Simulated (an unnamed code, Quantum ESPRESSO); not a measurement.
# Ti(0001), 4 layers, one monolayer of C on hcp sites: vacuum level and surface dipole, part 2 of 6

Aim: the work function of each face of Ti(0001), 4 layers, one monolayer of C on hcp sites, and how it moves with functional, pseudopotentials and boundary condition.

Quantum ESPRESSO 7.5; plane-wave DFT, PBE, GBRV ultrasoft pseudopotentials; geometry and cross-check by the unnamed code with PAW datasets.

So far. Step 2 (Geometry from the unnamed code): The relaxation lowers the energy by 356 meV an atom. Held were the atoms numbered 1 and 2; the forces quoted are those on the free ones.

## Step 3: SCF with pw.x

A dipole correction (tefield, dipfield, eamp = 0) lets each face keep its own vacuum level; its ramp sits in the vacuum at emaxpos, and symmetry is switched off.

Level of this step: plane-wave DFT, PBE, GBRV ultrasoft pseudopotentials (Quantum ESPRESSO 7.5).

scf.in

```
&control
  prefix = 'scf'
  outdir = './out'
  pseudo_dir = './pseudo'
  calculation = 'scf'
  tprnfor = .true.
  tefield = .true.
  dipfield = .true.
/
&system
  ibrav = 0
  nat = 5
  ntyp = 2
  ecutwfc = 40
  ecutrho = 200
  occupations = 'smearing'
  smearing = 'mv'
  degauss = 0.02
  edir = 3
  emaxpos = 0.97
  eopreg = 0.04
  eamp = 0.0
/
&electrons
  conv_thr = 1e-07
  mixing_beta = 0.4
  electron_maxstep = 120
  mixing_mode = 'local-TF'
/
ATOMIC_SPECIES
  Ti  47.8670  ti_pbe_v1.4.uspp.F.UPF
  C   12.0110  c_pbe_v1.2.uspp.F.UPF
CELL_PARAMETERS angstrom
  2.95000000002073 0.00000000000000 0.00000000000000
  1.47500000001037 2.55477494118205 0.00000000000000
  0.00000000000000 0.00000000000000 26.02690000000000
ATOMIC_POSITIONS crystal
  Ti  0.666666666667 0.666666666667 0.318900829500
  Ti  -0.000000000000 -0.000000000000 0.408896180500
  Ti  0.666666666667 0.666666666667 0.496079403826
  Ti  -0.000000000000 -0.000000000000 0.596791279349
  C   0.666666666667 0.666666666667 0.628096097811
K_POINTS automatic
  12 12 1 0 0 0
```

Launch:

```console
$ OMP_NUM_THREADS=1 mpirun -n 4 pw.x -nk 4 -in scf.in > scf.out
```

The program printed:

```text
Program PWSCF v.7.5 starts
[citation notice left out]

     Parallel version (MPI & OpenMP), running on       4 processor cores
     Number of MPI processes:                 4
     Threads/MPI process:                     1

     MPI processes distributed on     1 nodes
[...]
Current dimensions of program PWSCF are:
     Max number of different atomic species (ntypx) = 10
     Max number of k-points (npk) =  40000
     Max angular momentum in pseudopotentials (lmaxx) =  4
     Presently no symmetry can be used with electric field

     K-points division:     npool     =       4
     Subspace diagonalization in iterative solution of the eigenvalue problem:
     a serial algorithm will be used

     G-vector sticks info
     --------------------
     sticks:   dense  smooth     PW     G-vecs:    dense   smooth      PW
     Sum         433     349    121                63437    45343    8995

     Using Slab Decomposition

     bravais-lattice index     =            0
     lattice parameter (alat)  =       5.5747  a.u.
     unit-cell volume          =    1323.7126 (a.u.)^3
     number of atoms/cell      =            5
     number of atomic types    =            2
     number of electrons       =        52.00
     number of Kohn-Sham states=           31
     kinetic-energy cutoff     =      40.0000  Ry
     charge density cutoff     =     200.0000  Ry
     scf convergence threshold =      1.0E-07
     mixing beta               =       0.4000
     number of iterations used =            8  local-TF  mixing
     Exchange-correlation= SLA  PW   PBE  PBE
                           (   1   4   3   4   0   0   0)

     celldm(1)=   5.574692  celldm(2)=   0.000000  celldm(3)=   0.000000
     celldm(4)=   0.000000  celldm(5)=   0.000000  celldm(6)=   0.000000

     crystal axes: (cart. coord. in units of alat)
               a(1) = (   1.000000   0.000000   0.000000 )
               a(2) = (   0.500000   0.866025   0.000000 )
               a(3) = (   0.000000   0.000000   8.822678 )

     reciprocal axes: (cart. coord. in units 2 pi/alat)
               b(1) = (  1.000000 -0.577350  0.000000 )
               b(2) = (  0.000000  1.154701  0.000000 )
               b(3) = (  0.000000  0.000000  0.113344 )

     PseudoPot. # 1 for Ti read from file:
     ./pseudo/ti_pbe_v1.4.uspp.F.UPF
     Pseudo is Ultrasoft + core correction, Zval = 12.0
     Generated by new atomic code, or converted to UPF format
     Using radial grid of  851 points,  6 beta functions with:
                l(1) =   0
                l(2) =   0
                l(3) =   1
                l(4) =   1
                l(5) =   2
                l(6) =   2
     Q(r) pseudized with  6 coefficients,  rinner =    1.000   1.000   1.000
                                                       1.000   1.000

     PseudoPot. # 2 for C  read from file:
     ./pseudo/c_pbe_v1.2.uspp.F.UPF
     Pseudo is Ultrasoft + core correction, Zval =  4.0
     Generated by new atomic code, or converted to UPF format
     Using radial grid of  721 points,  4 beta functions with:
                l(1) =   0
                l(2) =   0
                l(3) =   1
                l(4) =   1
     Q(r) pseudized with  8 coefficients,  rinner =    1.100   1.100   1.100

     atomic species   valence    mass     pseudopotential
     Ti               12.00    47.86700     Ti( 1.00)
     C                 4.00    12.01100     C ( 1.00)

     No symmetry found

   Cartesian axes

     site n.     atom                  positions (alat units)
         1        Ti     tau(   1) = (   1.0000000   0.5773503   2.8135593  )
         2        Ti     tau(   2) = (   0.0000000   0.0000000   3.6075593  )
         3        Ti     tau(   3) = (   1.0000000   0.5773503   4.3767488  )
         4        Ti     tau(   4) = (   0.0000000   0.0000000   5.2652973  )
         5        C      tau(   5) = (   1.0000000   0.5773503   5.5414896  )

     number of k points=    74  Marzari-Vanderbilt smearing, width (Ry)=  0.0200
                       cart. coord. in units 2pi/alat
        k(    1) = (   0.0000000   0.0000000   0.0000000), wk =   0.0138889
        k(    2) = (   0.0000000   0.0962250   0.0000000), wk =   0.0277778
        k(    3) = (   0.0000000   0.1924501   0.0000000), wk =   0.0277778
        k(    4) = (   0.0000000   0.2886751   0.0000000), wk =   0.0277778
        k(    5) = (   0.0000000   0.3849002   0.0000000), wk =   0.0277778
        k(    6) = (   0.0000000   0.4811252   0.0000000), wk =   0.0277778
        k(    7) = (   0.0000000  -0.5773503   0.0000000), wk =   0.0138889
        k(    8) = (   0.0833333  -0.0481125   0.0000000), wk =   0.0277778
        k(    9) = (   0.0833333   0.0481125   0.0000000), wk =   0.0277778
        k(   10) = (   0.0833333   0.1443376   0.0000000), wk =   0.0277778
[...]
k(   74) = (  -0.5000000  -0.2886751   0.0000000), wk =   0.0138889

     Dense  grid:    63437 G-vectors     FFT dimensions: (  25,  25, 225)

     Smooth grid:    45343 G-vectors     FFT dimensions: (  24,  24, 200)

     Check: negative core charge=   -0.000003

     Initial potential from superposition of free atoms

     starting charge      47.9998, renormalised to      52.0000

     negative rho (up, down):  9.953E-03 0.000E+00

     Adding external electric field

     Computed dipole along edir(3) :
        Dipole               -2.8349 Ry au,         -7.2056 Debye
        Dipole field         -0.0269 Ry au,

        Potential amp.        2.5414 Ry
        Total length         47.2164 bohr

     Starting wfcs are   44 randomized atomic wfcs

     Self-consistent Calculation

     iteration #  1     ecut=    40.00 Ry     beta= 0.40
     Davidson diagonalization with overlap
     ethr =  1.00E-02,  avg # of iterations = 10.7

     negative rho (up, down):  1.319E-01 0.000E+00

     Adding external electric field

     Computed dipole along edir(3) :
        Dipole                1.3330 Ry au,          3.3881 Debye
        Dipole field          0.0127 Ry au,

        Potential amp.       -1.1950 Ry
        Total length         47.2164 bohr

     total energy              =    -481.83150906 Ry
     estimated scf accuracy    <     685.42171434 Ry

     iteration #  2     ecut=    40.00 Ry     beta= 0.40
[...]
Dipole               -0.4496 Ry au,         -1.1427 Debye
[...]
total energy              =    -488.30448081 Ry
     estimated scf accuracy    <       3.13114095 Ry

     iteration # 14     ecut=    40.00 Ry     beta= 0.40
[...]
negative rho (up, down):  6.248E-03 0.000E+00

[...]
Dipole               -0.5701 Ry au,         -1.4491 Debye
[...]
total energy              =    -488.25499919 Ry
     estimated scf accuracy    <       0.64993100 Ry

[...]
iteration # 34     ecut=    40.00 Ry     beta= 0.40
[...]
negative rho (up, down):  7.050E-03 0.000E+00

[...]
Dipole               -0.1685 Ry au,         -0.4283 Debye
[...]
total energy              =    -488.25289776 Ry
     estimated scf accuracy    <       0.00008761 Ry

     iteration # 35     ecut=    40.00 Ry     beta= 0.40
[...]
negative rho (up, down):  7.143E-03 0.000E+00

[...]
Dipole               -0.1670 Ry au,         -0.4245 Debye
[...]
total energy              =    -488.25289975 Ry
     estimated scf accuracy    <       0.00000628 Ry

     iteration # 36     ecut=    40.00 Ry     beta= 0.40
[...]
negative rho (up, down):  7.108E-03 0.000E+00

[...]
Dipole               -0.1690 Ry au,         -0.4296 Debye
[...]
total energy              =    -488.25290135 Ry
     estimated scf accuracy    <       0.00002444 Ry

     iteration # 37     ecut=    40.00 Ry     beta= 0.40
[...]
negative rho (up, down):  7.105E-03 0.000E+00

[...]
Dipole               -0.1691 Ry au,         -0.4299 Debye
[...]
total energy              =    -488.25290131 Ry
     estimated scf accuracy    <       0.00000269 Ry

     iteration # 38     ecut=    40.00 Ry     beta= 0.40
[...]
negative rho (up, down):  7.137E-03 0.000E+00

[...]
Dipole               -0.1685 Ry au,         -0.4283 Debye
[...]
total energy              =    -488.25290167 Ry
     estimated scf accuracy    <       0.00000038 Ry

     iteration # 39     ecut=    40.00 Ry     beta= 0.40
[...]
negative rho (up, down):  7.128E-03 0.000E+00

[...]
Dipole               -0.1686 Ry au,         -0.4286 Debye
[...]
total energy              =    -488.25290169 Ry
     estimated scf accuracy    <       0.00000065 Ry

     iteration # 40     ecut=    40.00 Ry     beta= 0.40
[...]
negative rho (up, down):  7.123E-03 0.000E+00

[...]
Dipole               -0.1689 Ry au,         -0.4292 Debye
[...]
total energy              =    -488.25290169 Ry
     estimated scf accuracy    <       0.00000031 Ry

     iteration # 41     ecut=    40.00 Ry     beta= 0.40
[...]
negative rho (up, down):  7.129E-03 0.000E+00

[...]
Dipole               -0.1698 Ry au,         -0.4316 Debye
[...]
End of self-consistent calculation

          k = 0.0000 0.0000 0.0000 (  5715 PWs)   bands (ev):

   -55.3059 -55.1663 -55.0145 -53.7466 -31.7334 -31.5429 -31.2722 -31.2722
   -31.1443 -31.1443 -31.1322 -31.0257 -31.0257 -30.1386 -29.8322 -29.8322
    -8.1199  -3.9492  -2.6892  -1.4352  -1.0148   0.1713   0.1713   1.1797
     1.5675   2.1278   2.3789   2.3789   2.4075   2.4079   2.4435

          k = 0.0000 0.0962 0.0000 (  5701 PWs)   bands (ev):

   -55.3012 -55.1612 -55.0108 -53.7411 -31.7243 -31.5405 -31.3040 -31.2795
   -31.1886 -31.1522 -31.1178 -31.0531 -31.0315 -30.1335 -29.8734 -29.8416
    -7.9993  -3.7651  -2.5258  -1.2928  -0.9021   0.0010   0.2618   1.2034
     1.5935   1.8790   2.1837   2.3528   2.4672   2.4903   2.5178

          k = 0.0000 0.1925 0.0000 (  5696 PWs)   bands (ev):

   -55.2882 -55.1471 -55.0006 -53.7258 -31.6998 -31.5362 -31.3865 -31.2993
   -31.2755 -31.1735 -31.1280 -31.1120 -31.0473 -30.1210 -29.9833 -29.8671
    -7.6720  -3.2414  -2.0835  -0.9643  -0.6561  -0.1953   0.5010   1.1350
     1.3959   1.6521   1.8163   2.1625   2.4588   2.7164   2.7230

          k = 0.0000 0.2887 0.0000 (  5682 PWs)   bands (ev):

   -55.2705 -55.1277 -54.9868 -53.7048 -31.6695 -31.5484 -31.4820 -31.3856
   -31.3261 -31.2130 -31.2022 -31.1220 -31.0690 -30.1520 -30.0824 -29.9018
    -7.2343  -2.4722  -1.5628  -0.9126  -0.3369   0.1043   0.7953   0.9369
     1.0098   1.5088   1.5956   2.0721   2.3468   2.7683   2.8789

          k = 0.0000 0.3849 0.0000 (  5658 PWs)   bands (ev):

   -55.2527 -55.1081 -54.9731 -53.6838 -31.6553 -31.6215 -31.5234 -31.4835
   -31.3529 -31.2778 -31.2306 -31.1372 -31.0908 -30.2904 -30.0710 -29.9363
    -6.8178  -1.6910  -1.3603  -0.7282  -0.1274   0.2827   0.7161   0.8955
     1.0274   1.5412   1.6656   2.2274   2.3774   2.6336   2.8724

          k = 0.0000 0.4811 0.0000 (  5634 PWs)   bands (ev):

   -55.2396 -55.0936 -54.9631 -53.6683 -31.7072 -31.6529 -31.5731 -31.5097
   -31.3724 -31.3032 -31.2512 -31.1535 -31.1069 -30.3953 -30.0570 -29.9613
    -6.5361  -1.5105  -0.9240  -0.5910  -0.2175   0.3175   0.6107   0.8630
     1.1440   1.6730   1.9604   2.5174   2.5785   2.6306   2.8997

[...]
the Fermi energy is     1.6306 ev

!    total energy              =    -488.25290167 Ry
     estimated scf accuracy    <       0.00000003 Ry
     smearing contrib. (-TS)   =      -0.00207778 Ry
     internal energy E=F+TS    =    -488.25082389 Ry

     The total energy is F=E-TS. E is the sum of the following terms:
     one-electron contribution =   -4125.46305352 Ry
     hartree contribution      =    2060.25888186 Ry
     xc contribution           =     -75.70952815 Ry
     ewald contribution        =    1652.66260226 Ry
     electric field correction =       0.00027366 Ry

     convergence has been achieved in  41 iterations

     negative rho (up, down):  7.129E-03 0.000E+00

     Forces acting on atoms (cartesian axes, Ry/au):

     atom    1 type  1   force =    -0.00000012   -0.00000014    0.01652854
     atom    2 type  1   force =     0.00000009   -0.00000013   -0.01581795
     atom    3 type  1   force =    -0.00000004   -0.00000029   -0.00031330
     atom    4 type  1   force =     0.00000007    0.00000053    0.00180603
     atom    5 type  2   force =    -0.00000000    0.00000002   -0.00220332

     Total force =     0.023057     Total SCF correction =     0.000957

[...]
=------------------------------------------------------------------------------=
   JOB DONE.
=------------------------------------------------------------------------------=
[key lines of the parts left out:]
Dipole field         -0.0016 Ry au,
```

Read from the output:

- free energy: -6643.0191 eV
- Fermi energy: 1.631 eV
- dipole along the normal: -0.08986 e·Å

The run needed 41 iterations to bring the estimated error under 1e-07 Ry; the largest force on any atom, held or free, is 0.42 eV/Å.

## Step 4: Electrostatic potential

The vacuum level is read from the electrostatic potential (plot_num = 11), averaged over planes.

pot.in

```
&inputpp
  prefix = 'scf'
  outdir = './out'
  filplot = 'pot.dat'
  plot_num = 11
/
```

Launch:

```console
$ OMP_NUM_THREADS=1 mpirun -n 4 pp.x -in pot.in > pot.out
```

The program printed:

```text
[banner, memory and clock lines left out]
Program POST-PROC v.7.5 starts

          URL

     ./out/scf.save/

     IMPORTANT: XC functional enforced from input :
     Exchange-correlation= PBE
                           (   1   4   3   4   0   0   0)
     Any further DFT definition will be discarded
     Please, verify this is what you really want

     Check: negative core charge=   -0.000003

     negative rho (up, down):  7.129E-03 0.000E+00

     Adding external electric field

     Computed dipole along edir(3) :
        Dipole               -0.1698 Ry au,         -0.4316 Debye
        Dipole field         -0.0016 Ry au,

        Potential amp.        0.1522 Ry
        Total length         47.2164 bohr

     Calling punch_plot, plot_num =  11

     Adding external electric field

     Computed dipole along edir(3) :
        Dipole               -0.1698 Ry au,         -0.4316 Debye
        Dipole field         -0.0016 Ry au,

        Potential amp.        0.1522 Ry
        Total length         47.2164 bohr

     Writing data to file  pot.dat
     Message from routine chdens:
     namelist plot not found or invalid, exiting
```

Numbers from this step:

| Quantity | Value |
| --- | --- |
| work function of the upper face | 6.538 eV |
| slope of the potential above | 1.20e-6 eV/Å |
| upper vacuum line continued to the top atoms, over the Fermi level | 6.538 eV |
| work function of the lower face | 4.381 eV |
| slope of the potential below | -8.00e-4 eV/Å |
| lower vacuum line continued to the bottom atoms, over the Fermi level | 4.376 eV |

The potential energy, planar mean oscillates, so the rows of the table below give means over windows of 2.43 Å about each position, cut where the curve ends. Its maxima inside the range that stand out by 2 % of the span (Å: eV): 9.5: -0.188, 11.8: -0.713, 14.2: 0.912, 25.2: 6.54. Its minima: 8.3: -19.5, 10.6: -19.4, 13.0: -19.3, 15.6: -18.9.

Electrostatic potential energy of an electron, with the sawtooth; zero at the Fermi level. Table of potential energy, planar mean by z; means over each step:

```tsv
z (Å)	potential energy, planar mean (eV)
1.22	4.41
3.65	4.38
6.08	3.36
8.51	-8.53
10.94	-8.52
13.37	-7.96
15.80	-10.3
18.23	6.03
20.66	6.54
23.09	6.54
25.52	6.25
```

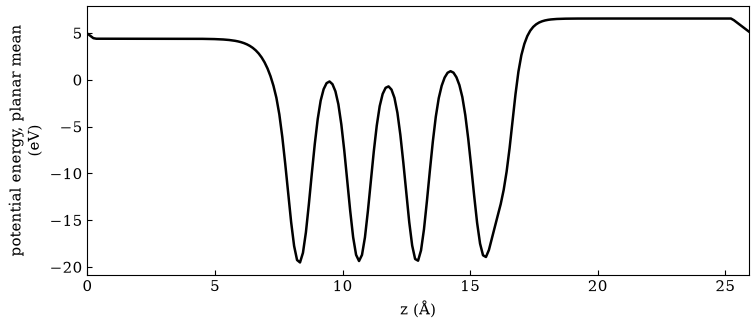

Potential energy, planar mean against z.

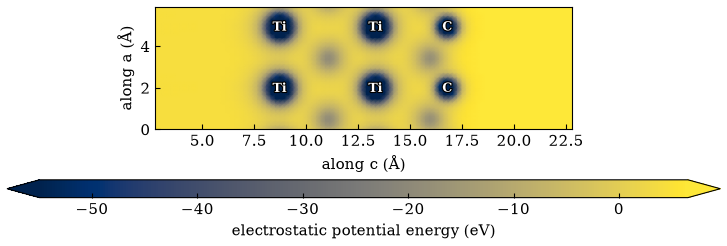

Electrostatic potential energy in the ca plane at fractional y = 0.667, with atoms of Ti and C within 0.2 Å of it. With pseudopotentials it is smooth inside the atoms' cores, unlike the true potential. The far vacuum is left out of the map.

The vacuum is flat to 0.8 meV/Å, so its level is well defined. Inside the slab the curve depends on the local part of the pseudopotentials; only the vacuum level has a meaning of its own.

## Step 5: Planar and running averages

average.x takes the planar mean and smooths it over a window of one repeat.

avg.in

```
1
pot.dat
1.0
444
3
4.4263055017
```

Launch:

```console
$ OMP_NUM_THREADS=1 average.x < avg.in > avg.out
```

The program printed:

```text
[banner, memory and clock lines left out]
Program AVERAGE v.7.5 starts

          URL

     Reading header from file  pot.dat
     Reading data from file  pot.dat
     Output written to file avg.dat

[...]
```

The potential energy (planar mean) oscillates, so the rows of the table below give means over windows of 2.46 Å about each position, cut where the curve ends. Its maxima inside the range that stand out by 2 % of the span (Å: eV): 9.5: -0.195, 11.8: -0.704, 14.2: 0.910, 25.1: 6.55. Its minima: 8.3: -19.5, 10.7: -19.3, 12.9: -19.4, 15.6: -19.0.

Electrostatic potential energy of an electron, with the sawtooth; zero at the Fermi level; window 2.3423 Å. The potential energy by z; means over each step:

```tsv
z (Å)	planar mean (eV)	running mean (eV)
1.23	4.41	4.55
3.69	4.37	4.37
6.15	3.16	1.96
8.61	-8.47	-8.35
11.07	-8.63	-8.89
13.53	-7.68	-7.57
15.99	-9.70	-7.65
18.45	6.29	5.50
20.91	6.54	6.54
23.37	6.54	6.53
25.83	6.14	5.90
```

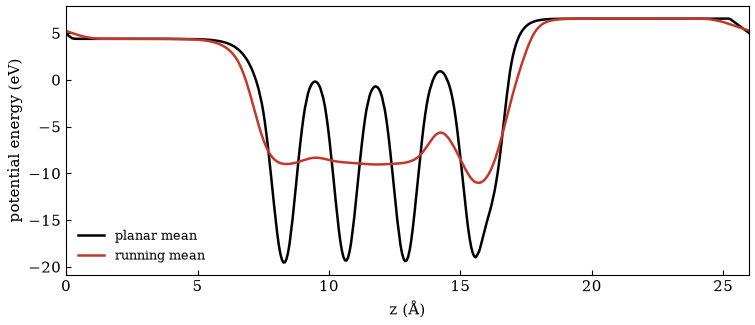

Potential energy, plotted against z.

Where the running mean is not flat inside, average.x's window, rounded to the grid, doesn't match the spacings there.

## Step 6: Valence density

The density shows how far the electrons spill into the vacuum.

rho.in

```
&inputpp
  prefix = 'scf'
  outdir = './out'
  filplot = 'rho.dat'
  plot_num = 0
/
```

Launch:

```console
$ OMP_NUM_THREADS=1 mpirun -n 4 pp.x -in rho.in > rho.out
```

The program printed:

```text
[banner, memory and clock lines left out]
Program POST-PROC v.7.5 starts

          URL

     ./out/scf.save/

     IMPORTANT: XC functional enforced from input :
     Exchange-correlation= PBE
                           (   1   4   3   4   0   0   0)
     Any further DFT definition will be discarded
     Please, verify this is what you really want

     Check: negative core charge=   -0.000003

     negative rho (up, down):  7.129E-03 0.000E+00

     Adding external electric field

     Computed dipole along edir(3) :
        Dipole               -0.1698 Ry au,         -0.4316 Debye
        Dipole field         -0.0016 Ry au,

        Potential amp.        0.1522 Ry
        Total length         47.2164 bohr

     Calling punch_plot, plot_num =   0
     Writing data to file  rho.dat
     Message from routine chdens:
     namelist plot not found or invalid, exiting
```

This step gave:

- electrons by integration: 52.00 e

The valence density, planar mean oscillates, so the rows of the table below give means over windows of 2.31 Å about each position, cut where the curve ends. Its maxima inside the range that stand out by 2 % of the span (Å: e/Å³): 8.3: 1.40, 10.6: 1.40, 12.8: 1.40, 15.7: 1.54. Its minima: 9.5: 0.191, 11.8: 0.203, 14.2: 0.136.

Mean over planes. Table of valence density, planar mean by z; means over each step:

```tsv
z (Å)	valence density, planar mean (e/Å³)
3.46	9.4e-5
5.77	0.0119
8.08	0.657
10.39	0.688
12.70	0.686
15.01	0.737
17.32	0.206
19.63	2.8e-4
21.94	0
```

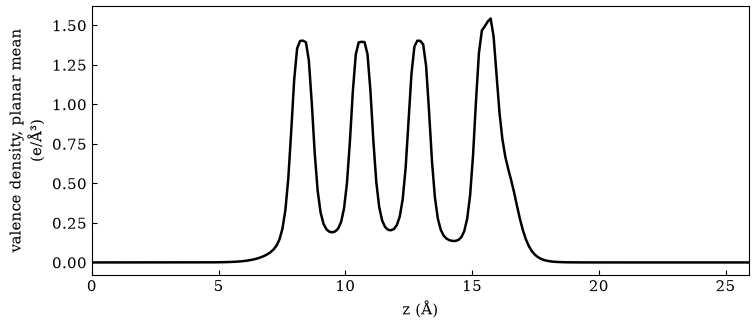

Valence density, planar mean, plotted against z.

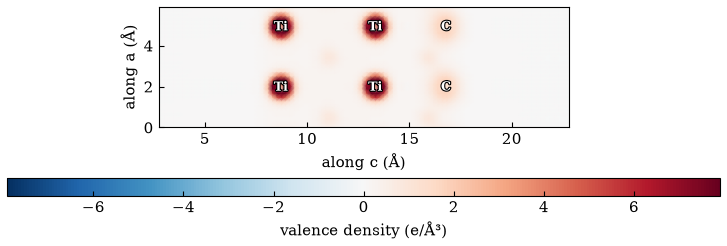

Valence density in the ca plane at fractional y = 0.667, with atoms of Ti and C within 0.2 Å of it. It is the smooth field of the valence electrons, not physical close to the nuclei. The far vacuum is left out of the map.

The density integrates to 52.000 electrons, as the 52 of the input ask.

(Part 2 of 6 ends here.)

[Logs are printed without paths, hosts, clocks, repeated set-up lines and the standing remarks that a program may print on its own settings, such as how far it seeks lower states.]

[Hosts, paths, dates, database ids (printed as entryN), source tags and the programs' standing remarks are cut or masked in the printed files.]

[Maps of the electrostatic potential energy from the unnamed code leave out the sawtooth potential of an applied field or a dipole correction, so their vacuum need not be flat; planar profiles and work functions include it.]
